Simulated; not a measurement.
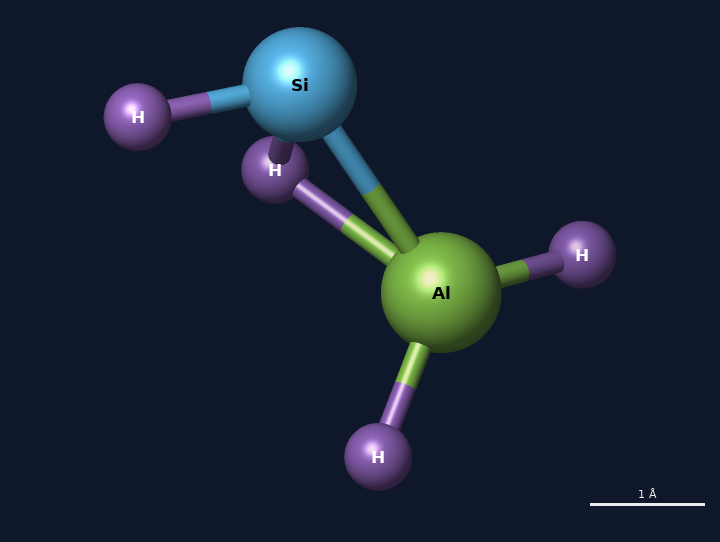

Ball-and-stick drawing of a structure. Every bond is drawn as one stick, whatever its order.

State: neutral, doublet. The computed structure is the end point of a PBE-D4/def2-SVP optimisation. No frequency run is at hand to confirm it as a minimum.

Count the atoms of each element.

AlH4Si, 6 atoms: 1 aluminium, 4 hydrogen and 1 silicon.

What is the point group of this geometry?

C1.

How many atoms are distinct by symmetry?

6: 1 Al, 1 Si, 1 H, 1 H, 1 H, 1 H.

Timing: the run behind this (6 atoms in its input) took 13 s on 2 threads of Arm Neoverse V2. The host was shared, so the time is rough. The program was a development build.
